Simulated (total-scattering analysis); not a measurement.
# Pair distribution function of liquid Ta

The sample is liquid Ta at 4730 K, 432 atoms in a periodic box. The method: classical molecular dynamics, EAM Cu-Ta potential (Zhou, Johnson and Wadley, Phys. Rev. B 69, 144113 (2004)). The density is 14.68 g/cm³. All curves are averages over 5.2 ps.

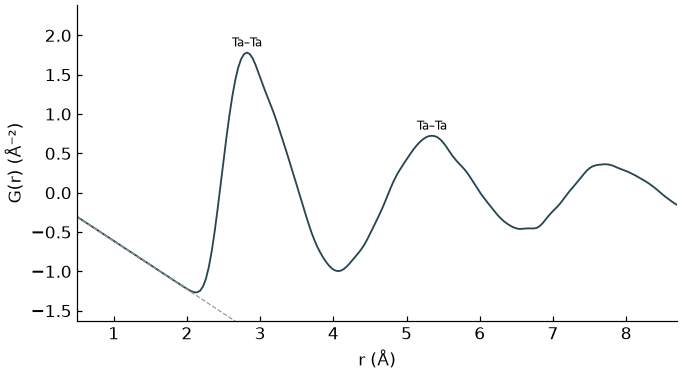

The first peak marks the nearest neighbours, whose g(r) is highest at 2.83 Å; up to the first minimum of g(r), at 4.04 Å, there are 13.0 of them. g(r) is still 0.6 there, so the count depends on where the shell is taken to end. Further peaks are lower, because the order fades with distance. The dashed line is −4πρ₀r, with 0.0489 atoms per Å³; G(r) runs along it at small r, where there are no pairs. The curve includes the broadening of a measurement up to Q = 30 Å⁻¹ with a Lorch window.

Unless a measurement is named, the values are calculated.

Run time: 12 s on 1 thread of AMD EPYC 9B45 (Zen 5), shared host (LAMMPS, dynamics of 29009 steps in all, Ta, 432 atoms).
